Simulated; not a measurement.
# Minibands of GeI2/CdI2 superlattices, part 3 of 5

How do the layer thicknesses change the gap of GeI2/CdI2? The crystals are GeI2 1T layers and CdI2 1T layers, on a common net of side 4.28 Å (+0.7 % and +0.0 % against typed lattice constants near PBE's). Layer spacings come from each crystal relaxed along the normal on that net, and the joins take the mean spacing. The stacks are then relaxed. The first steps treat the bulk crystals alone.

PBE+D3(BJ) DFT, plane waves, PAW files (the session's first sound run).

So far, gap on the k-mesh (eV): step 3 (the bulk crystal and its band edges, strain 0.0071, crystal GeI2 1T layers) 1.91; step 5 (band edges, strain 0, crystal CdI2 1T layers) 2.38.

**7. Band edges of the superlattice, atomic layers of each crystal 3×3**

This step: PBE DFT, plane waves, PAW files.

The band edges of this cell are searched, off the mesh as well. The next step's energy window follows from its gap.

input.yaml reads:

```yaml
crystal:
  lattice:
    - [4.28, 0.0, 0.0]
    - [-2.14, 3.7065887282, 0.0]
    - [0.0, 0.0, 13.5313129775]
  atoms:
    - { symbol: I, position: [0.3333333333, 0.6666666667, 0.0] }
    - { symbol: Ge, position: [0.0, 0.0, 0.1274787346] }
    - { symbol: I, position: [0.6666666667, 0.3333333333, 0.2549574692] }
    - { symbol: I, position: [0.3333333333, 0.6666666667, 0.5008098661] }
    - { symbol: Cd, position: [0.0, 0.0, 0.6274787346] }
    - { symbol: I, position: [0.6666666667, 0.3333333333, 0.7541476031] }
kpoints:
  mp_grid: { grid: [8, 8, 2] }
  band_path: { path: [VBM, CBM], npoints: 24 }
scf:
  occupations: { method: fixed }
  max_iter: 120
hamiltonian:
  xc: pbe
output:
  eigenvalues: true
  write_potential: true
  write_density: true
  volumetric_format: npy
  elf: true
```

Command:

```sh
dft run input.yaml --threads 4 --pin off --max-ram 10240MiB --backend cpu --events-out ev --progress --plain --runs-dir out
```

Numbers of over 12 decimals in the logs are rounded to 6 here.

Log:

```text
[...]
Crystal: 6 atoms, lattice volume = 214.663 Å³
Basis set: ecut = 420 eV, 4191 PW (Γ)
Bands: 62, of which v1, the nominal top of the filled ones, is band 51 counted from 1 (50 counted from 0)
Symmetry: 12 space group operations
[...]
k-points: 20 of 128
[...]
SCF iter   1: F=—  HF=-42603.796369 eV  |F-HF|=—  |Δ(HF+E_count)|=         —  Δρ=7.14e-4  dr2=4.06e-3  ethr=1.77e-3  ⟨swp⟩=5.0  Hψ=3948  notcnv=0  defer=152
[...]
SCF iter   8: F=-42603.796393 eV  HF=-42603.796393 eV  |F-HF|=1.82e-9  |Δ(HF+E_count)|=   1.30e-8  Δρ=1.54e-6  dr2=8.63e-9  ethr=9.80e-11  ⟨swp⟩=14.6  Hψ=5688  notcnv=0
SCF 1 converged in 8 iterations: F = -42603.796393 eV  dr2 = 8.63e-9
[...]
SCF converged after 8 iterations
Free energy (F): -42603.796393 eV
[...]
Internal energy: -42603.796393 eV  (E = F + TS)
E sigma→0 (E₀):  -42603.796393 eV
Fermi energy:    6.059659 eV
[...]
--- Band table (eV; the first three rows and the last of 20) ---
  k-point 0: bands = [... 47 lower, 5.4772, 5.4780, 5.5735, 5.5735, 8.1458, 8.6916, 8.7431, 8.7431, ... 7 higher]
  k-point 1: bands = [... 47 lower, 5.3196, 5.5628, 5.5628, 5.9318, 8.0108, 8.7452, 8.7452, 8.8249, ... 7 higher]
  k-point 2: bands = [... 47 lower, 5.2669, 5.5330, 5.5715, 6.0053, 8.4200, 8.8129, 8.9369, 9.1861, ... 7 higher]
  k-point 19: bands = [... 47 lower, 4.7197, 4.9799, 5.1443, 5.8015, 8.6175, 9.5759, 9.8361, 10.0759, ... 7 higher]
```

Run time: 22 s. Hardware: 4 threads of Arm Neoverse V2, shared host; peak memory 0.74 GiB.

This step gave:

* free energy: -42603.7964 eV
* gap on the k-mesh: 1.935 eV
* gap on path: 1.926 eV, by band count; negative where bands overlap
* edge places on path: 0, 0.6590 1/A along the path

The electronic bands at the labelled points (eV, zero at the Fermi level (highest filled level under fixed occupations); v1 is the highest filled band, c1 the lowest empty one):

```tsv
point	v4	v3	v2	v1	c1	c2	c3	c4
VBM	-0.79	-0.71	-0.55	0.01	2.48	2.83	2.92	3.05
CBM	-1.04	-0.91	-0.78	-0.68	1.93	3.03	3.57	4.01
```

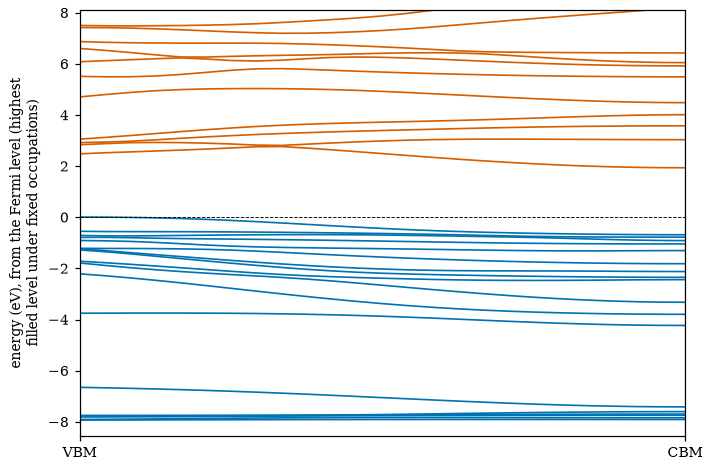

Electronic bands along the path; lines of filled and empty bands in two colours.

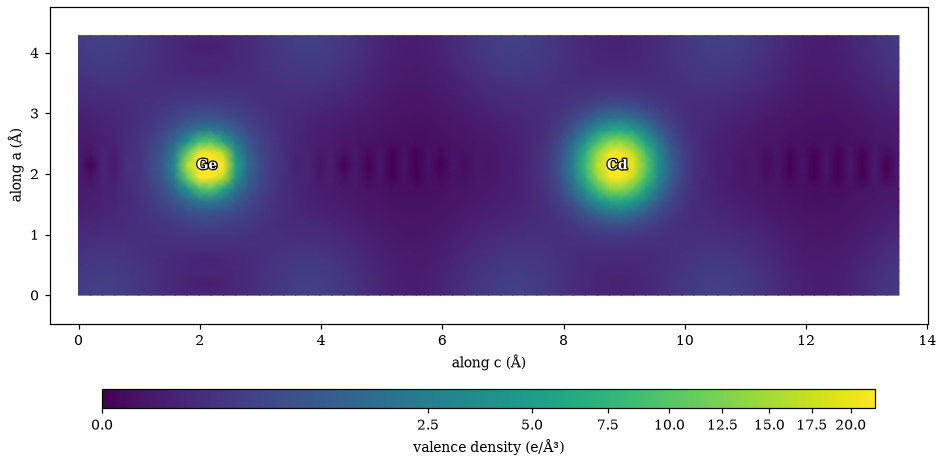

Valence density in the ca plane at fractional y = 0.000, with atoms of Ge and Cd within 0.2 Å of it. It is the smooth field of the valence electrons, not physical close to the nuclei. The map starts off the cell's origin, so that atoms lie inside it. The colour scale is stretched toward low values.

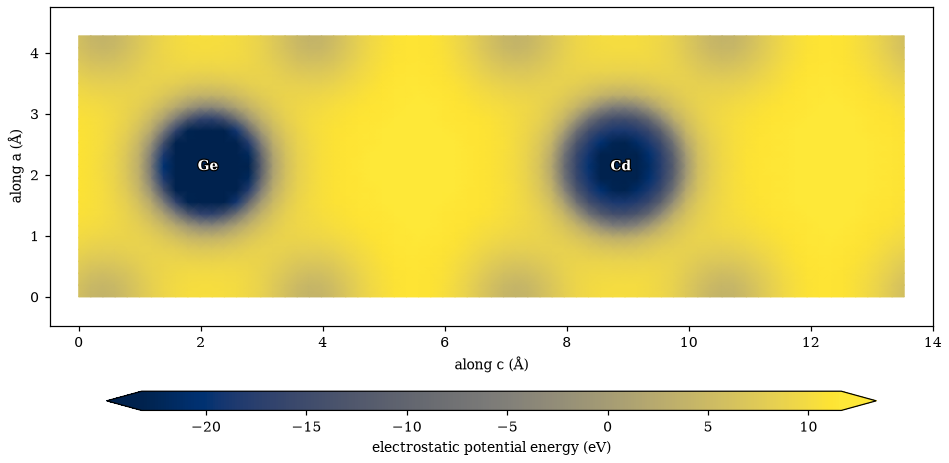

Electrostatic potential energy in the ca plane at fractional y = 0.000, with atoms of Ge and Cd within 0.2 Å of it. With pseudopotentials it is smooth inside the atoms' cores, unlike the true potential. The map starts off the cell's origin, so that atoms lie inside it.

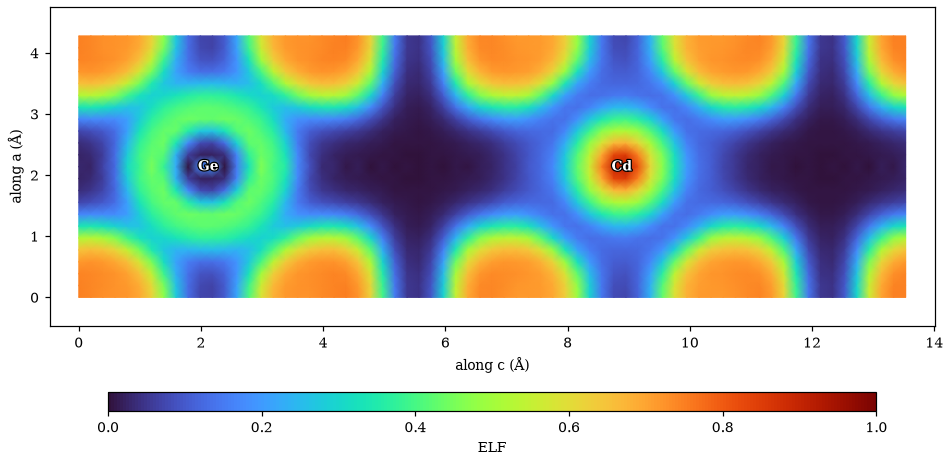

ELF in the ca plane at fractional y = 0.000, with atoms of Ge and Cd within 0.2 Å of it. It is the smooth field of the valence electrons, not physical close to the nuclei. The map starts off the cell's origin, so that atoms lie inside it.

The searched edges give 1.93 eV, against 1.93 eV on the mesh.

**8. Minibands and complex bands along the stacking, atomic layers of each crystal 3×3, gap between the searched band edges 1.92636 eV**

This step: PBE DFT, plane waves, PAW files; complex bands by layer matching along the plane's normal.

The whole cell is now the period, so open channels are minibands and Im kz is the decay through the stack.

input.yaml: that of step 7 with these lines changed.

```diff
@@ -14,3 +14,2 @@
   mp_grid: { grid: [8, 8, 2] }
-  band_path: { path: [VBM, CBM], npoints: 24 }
 scf:
@@ -22,5 +21,6 @@
   eigenvalues: true
-  write_potential: true
-  write_density: true
-  volumetric_format: npy
-  elf: true
+  transmission:
+    leads: [[0, 0]]
+    kpoints: [[0.0, 0.0], [0.0, -0.5]]
+    e_range: [-1.5, 3.43]
+    de: 0.07
```

Log:

```text
[...]
Crystal: 6 atoms, lattice volume = 214.663 Å³
Basis set: ecut = 420 eV, 4191 PW (Γ)
Bands: 62, of which v1, the nominal top of the filled ones, is band 51 counted from 1 (50 counted from 0)
Symmetry: 12 space group operations
[...]
k-points: 20 of 128
[...]
SCF iter   1: F=—  HF=-42603.796369 eV  |F-HF|=—  |Δ(HF+E_count)|=         —  Δρ=7.14e-4  dr2=4.06e-3  ethr=1.77e-3  ⟨swp⟩=5.0  Hψ=3948  notcnv=0  defer=152
[...]
SCF iter   8: F=-42603.796393 eV  HF=-42603.796393 eV  |F-HF|=1.82e-9  |Δ(HF+E_count)|=   1.30e-8  Δρ=1.54e-6  dr2=8.63e-9  ethr=9.80e-11  ⟨swp⟩=14.6  Hψ=5688  notcnv=0
SCF 1 converged in 8 iterations: F = -42603.796393 eV  dr2 = 8.63e-9
[...]
transmission: 17 of 34 steps passed
transmission: 34 of 34 steps passed
SCF converged after 8 iterations
Free energy (F): -42603.796393 eV
[...]
Internal energy: -42603.796393 eV  (E = F + TS)
E sigma→0 (E₀):  -42603.796393 eV
Fermi energy:    6.059659 eV
[...]
--- Band table (eV; the first three rows and the last of 20) ---
  k-point 0: bands = [... 47 lower, 5.4772, 5.4780, 5.5735, 5.5735, 8.1458, 8.6916, 8.7431, 8.7431, ... 7 higher]
  k-point 1: bands = [... 47 lower, 5.3196, 5.5628, 5.5628, 5.9318, 8.0108, 8.7452, 8.7452, 8.8249, ... 7 higher]
  k-point 2: bands = [... 47 lower, 5.2669, 5.5330, 5.5715, 6.0053, 8.4200, 8.8129, 8.9369, 9.1861, ... 7 higher]
  k-point 19: bands = [... 47 lower, 4.7197, 4.9799, 5.1443, 5.8015, 8.6175, 9.5759, 9.8361, 10.0759, ... 7 higher]
--- Transmission ---
  basis      : 139 plane waves across, 17 finite elements along
  points     : 2, as listed
  energies   : 71 from -1.500000 to 3.400000 eV about the Fermi level, 0.070000 eV apart; the leads are filled to 0.967294 eV, and channels, transmission and decay are at 0.950000 eV
  crystal 0  : I4Ge1Cd1, at the sites [0, 0], period 13.5313 Å: whole cells are its period
    offset         : up to 0.0000 Å between an atom of the period and one for which it stands
    channels       : 0.000000e0 a spin
    conductance    : none, the energies end too early or step too widely for 300 K: set another output.transmission.e_range or a lower de, or, where they end at an eighth of basis.ecutwfc, a higher one
    slowest decay  : 0.2470 /Å at (0.0000, -0.5000)
```

Run time: 10 s. Hardware: 4 threads; peak memory 0.81 GiB; 40 s of CPU time.

Numbers from this step:

```
decay constant at the filling level, zone centre          : 0.2541 Å⁻¹
decay constant at the filling level, slowest listed point : 0.247 Å⁻¹
```

Lower lead, k parallel (0, 0); values up to 1.332 1/Å, a degenerate pair printed once or twice; energies at which all values exceed this have no row. Im kz of the slowest decaying states against energy, zero at the highest filled level on the SCF mesh:

```tsv
energy (eV)	decay 1 (Å⁻¹)	decay 2 (Å⁻¹)	decay 3 (Å⁻¹)	decay 4 (Å⁻¹)
-1.500	0.0282	0.658	1.16	1.18
-1.010	0.220	1.14	1.16	1.24
-0.520	0.162	1.10	1.14	1.19
-0.030	0.0988	0.482	1.07	1.12
0.530	0.227	0.570	1.04	1.08
1.020	0.255	0.591	0.936	1.06
1.510	0.222	0.582	0.846	1.02
2.000	0.544	0.775	0.987	1.11
2.490	0.110	0.443	0.711	0.949
2.980	0.177	0.456	0.645	0.909
```

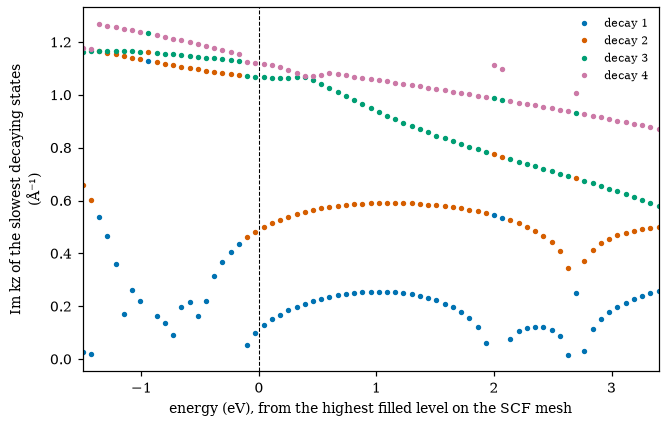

Im kz of the slowest decaying states against energy.

Lower lead, k parallel (0, -0.5); values up to 1.332 1/Å, a degenerate pair printed once or twice; energies at which all values exceed this have no row. Im kz of the slowest decaying states against energy, zero at the highest filled level on the SCF mesh:

```tsv
energy (eV)	decay 1 (Å⁻¹)	decay 2 (Å⁻¹)	decay 3 (Å⁻¹)	decay 4 (Å⁻¹)
-1.500	0.0844	0.190	1.12	-
-1.010	0.0748	0.112	1.05	-
-0.520	0.169	0.203	0.984	-
-0.030	0.198	0.248	0.335	0.923
0.530	0.260	0.260	0.403	0.854
1.020	0.243	0.284	0.429	0.792
1.510	0.192	0.291	0.436	0.729
2.000	0.281	0.427	0.663	-
2.490	0.132	0.250	0.403	0.594
2.980	0.190	0.354	0.520	-
```

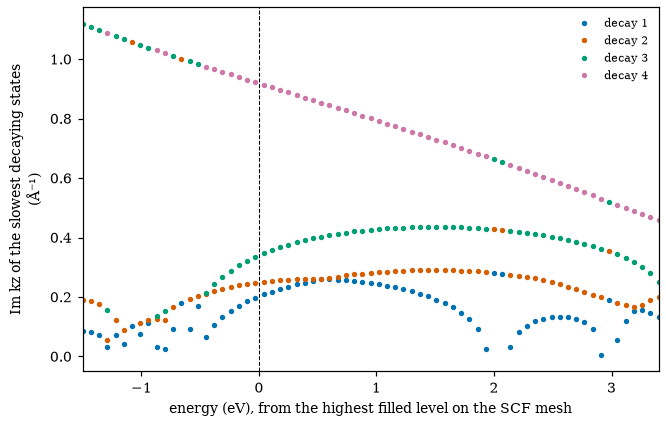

Im kz of the slowest decaying states against energy.

At the listed wavevectors the last open channel is at -0.17 eV and the next at +2.00 eV on the grid. At +0.95 eV, the grid energy nearest the filling level (the middle of the gap on the SCF mesh), the slowest state at the listed wavevectors decays with κ = 0.247 Å⁻¹, its amplitude falling by e over 4.0 Å.

**9. Relaxation, stack GeI2 9 / CdI2 9, atomic layers of each crystal 9×9**

This step: PBE+D3(BJ) DFT, plane waves, PAW files.

System of this step: GeI2 (9) / CdI2 (9). The cell holds 18 atoms: 12 I, 3 Ge and 3 Cd. Cell: a = 4.280 Å, b = 4.280 Å, c = 40.594 Å, α = 90.0°, β = 90.0°, γ = 120.0°. Regions: 0: GeI2, 9 atoms (6 I and 3 Ge); 1: CdI2, 9 atoms (6 I and 3 Cd). The structure's axis is c.

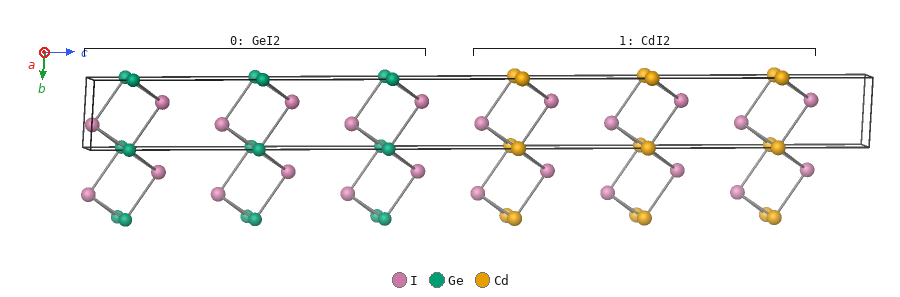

The cell of this step (iodine pink, germanium teal, cadmium orange). 1×2×1 cells are drawn. Some periodic images of atoms are drawn too.

The stack is relaxed at a fixed cell, since the spacings at the joins were only estimated. The total length stays as laid.

input.yaml reads:

```yaml
crystal:
  lattice:
    - [4.28, 0.0, 0.0]
    - [-2.14, 3.7065887282, 0.0]
    - [0.0, 0.0, 40.5939389325]
  atoms:
    - { symbol: I, position: [0.3333333333, 0.6666666667, 0.0] }
    - { symbol: Ge, position: [0.0, 0.0, 0.0424929115] }
    - { symbol: I, position: [0.6666666667, 0.3333333333, 0.0849858231] }
    - { symbol: I, position: [0.3333333333, 0.6666666667, 0.1666078221] }
    - { symbol: Ge, position: [0.0, 0.0, 0.2091007337] }
    - { symbol: I, position: [0.6666666667, 0.3333333333, 0.2515936452] }
    - { symbol: I, position: [0.3333333333, 0.6666666667, 0.3332156442] }
    - { symbol: Ge, position: [0.0, 0.0, 0.3757085558] }
    - { symbol: I, position: [0.6666666667, 0.3333333333, 0.4182014673] }
    - { symbol: I, position: [0.3333333333, 0.6666666667, 0.5001522663] }
    - { symbol: Cd, position: [0.0, 0.0, 0.5423752224] }
    - { symbol: I, position: [0.6666666667, 0.3333333333, 0.5845981786] }
    - { symbol: I, position: [0.3333333333, 0.6666666667, 0.6668777775] }
    - { symbol: Cd, position: [0.0, 0.0, 0.7091007337] }
    - { symbol: I, position: [0.6666666667, 0.3333333333, 0.7513236898] }
    - { symbol: I, position: [0.3333333333, 0.6666666667, 0.8336032887] }
    - { symbol: Cd, position: [0.0, 0.0, 0.8758262449] }
    - { symbol: I, position: [0.6666666667, 0.3333333333, 0.918049201] }
kpoints:
  mp_grid: { grid: [8, 8, 2] }
scf:
  occupations: { method: fixed }
  max_iter: 120
hamiltonian:
  xc: pbe
  dispersion: d3bj
output:
  eigenvalues: false
  forces: true
relax:
  f_tol: 0.02
  max_steps: 40
```

Log:

```text
[...]
Crystal: 18 atoms, lattice volume = 643.990 Å³
Basis set: ecut = 420 eV, 12549 PW (Γ), exchange–correlation on 60×60×576 points (8 copies of the dense FFT grid, shifted against one another)
Bands: 184, of which v1, the nominal top of the filled ones, is band 153 counted from 1 (152 counted from 0)
Symmetry: 12 space group operations
[...]
k-points: 20 of 128
[...]
SCF iter   1: F=—  HF=-127817.054942 eV  |F-HF|=—  |Δ(HF+E_count)|=         —  Δρ=6.76e-4  dr2=1.62e-2  ethr=1.77e-3  ⟨swp⟩=5.0  Hψ=10721  notcnv=0  defer=558
[...]
SCF iter   6: F=-127817.056570 eV  HF=-127817.056569 eV  |F-HF|=8.04e-7  |Δ(HF+E_count)|=   1.17e-5  Δρ=1.33e-5  dr2=2.14e-6  ethr=3.27e-9  ⟨swp⟩=4.0  Hψ=11141  notcnv=0
SCF 1 converged in 6 iterations: F = -127817.056570 eV  dr2 = 2.14e-6
[...]
relax step   1: F+E_penalty+E_count = -127817.05656955 eV  Δ(F+E_penalty+E_count) = +0.000e0 eV  max|allowed force component| = 7.352e-3 eV/Å  Δτ_max = 0.0000 Å  (6 SCF iters, dr2 threshold 1.00e-5 eV, accepted)
[...]
SCF iter   4: F=-127817.056570 eV  HF=-127817.056570 eV  |F-HF|=3.42e-8  |Δ(HF+E_count)|=   1.25e-7  Δρ=1.29e-6  dr2=7.12e-8  ethr=3.27e-11  ⟨swp⟩=4.0  Hψ=11101  notcnv=0
SCF 2 converged in 4 iterations: F = -127817.056570 eV  dr2 = 7.12e-8
relax step   2: F+E_penalty+E_count = -127817.05657035 eV  Δ(F+E_penalty+E_count) = -8.019e-7 eV  max|allowed force component| = 7.436e-3 eV/Å  Δτ_max = 0.0000 Å  (4 SCF iters, accepted)
SCF converged after 4 iterations
Free energy (F): -127817.056570 eV
[...]
Internal energy: -127817.056570 eV  (E = F + TS)
E sigma→0 (E₀):  -127817.056570 eV
Fermi energy:    6.090339 eV
[...]
--- Forces (eV/Å), atoms counted from 1 ---
  atom   1  I      0.00000000     0.00000000     0.00743609
  atom   2  Ge     0.00000000     0.00000000    -0.00341202
  atom   3  I     -0.00000000     0.00000000    -0.00273470
  atom   4  I     -0.00000000     0.00000000     0.00368324
  atom   5  Ge     0.00000000     0.00000000     0.00000000
  atom   6  I     -0.00000000     0.00000000    -0.00368324
  atom   7  I     -0.00000000     0.00000000     0.00273470
  atom   8  Ge     0.00000000    -0.00000000     0.00341202
  atom   9  I      0.00000000     0.00000000    -0.00743609
  atom  10  I      0.00000000     0.00000000     0.00282240
  atom  11  Cd     0.00000000     0.00000000     0.00251840
  atom  12  I     -0.00000000     0.00000000    -0.00607844
  atom  13  I     -0.00000000     0.00000000     0.00710086
  atom  14  Cd     0.00000000     0.00000000     0.00000000
  atom  15  I      0.00000000     0.00000000    -0.00710086
  atom  16  I     -0.00000000     0.00000000     0.00607844
  atom  17  Cd     0.00000000     0.00000000    -0.00251840
  atom  18  I     -0.00000000     0.00000000    -0.00282240
  max |Σ_I F_I| component: 1.38e-17 eV/Å
--- Relaxed structure (2 steps of the walk, 2 accepted, 0 SCFs on fresh bases) ---
  F+E_penalty+E_count = -127817.05657035 eV   max|allowed force component| = 7.436e-3 eV/Å
  atoms:
    - { symbol: I, position: [0.333333, 0.666667, 5.555545028642268e-12] }
    - { symbol: Ge, position: [0.0, 0.0, 0.042493] }
    - { symbol: I, position: [0.666667, 0.333333, 0.084986] }
    - { symbol: I, position: [0.333333, 0.666667, 0.166608] }
    - { symbol: Ge, position: [0.0, 0.0, 0.209101] }
    - { symbol: I, position: [0.666667, 0.333333, 0.251594] }
    - { symbol: I, position: [0.333333, 0.666667, 0.333216] }
    - { symbol: Ge, position: [0.0, 0.0, 0.375709] }
    - { symbol: I, position: [0.666667, 0.333333, 0.418201] }
    - { symbol: I, position: [0.333333, 0.666667, 0.500152] }
    - { symbol: Cd, position: [0.0, 0.0, 0.542375] }
    - { symbol: I, position: [0.666667, 0.333333, 0.584598] }
    - { symbol: I, position: [0.333333, 0.666667, 0.666878] }
    - { symbol: Cd, position: [0.0, 0.0, 0.709101] }
    - { symbol: I, position: [0.666667, 0.333333, 0.751324] }
    - { symbol: I, position: [0.333333, 0.666667, 0.833603] }
    - { symbol: Cd, position: [0.0, 0.0, 0.875826] }
    - { symbol: I, position: [0.666667, 0.333333, 0.918049] }
[...]
```

Elapsed: 39 s, on 4 threads; peak memory 3.3 GiB.

Hardly anything moved in the relaxation; the energy changed by under 0.2 meV an atom.

Numbers from this step:

```
free energy  : -127817.0566 eV
Fermi energy : 6.090 eV
```

The largest force component on a free atom ends at 0.0074 eV/Å.

(Continued in part 4 of 5.)

[Logs are printed without paths, hosts, clocks, repeated set-up lines and the standing remarks that a program may print on its own settings, such as how far it seeks lower states.]

[Hosts, paths, dates, database ids (printed as entryN), source tags and the programs' standing remarks are cut or masked in the printed files.]
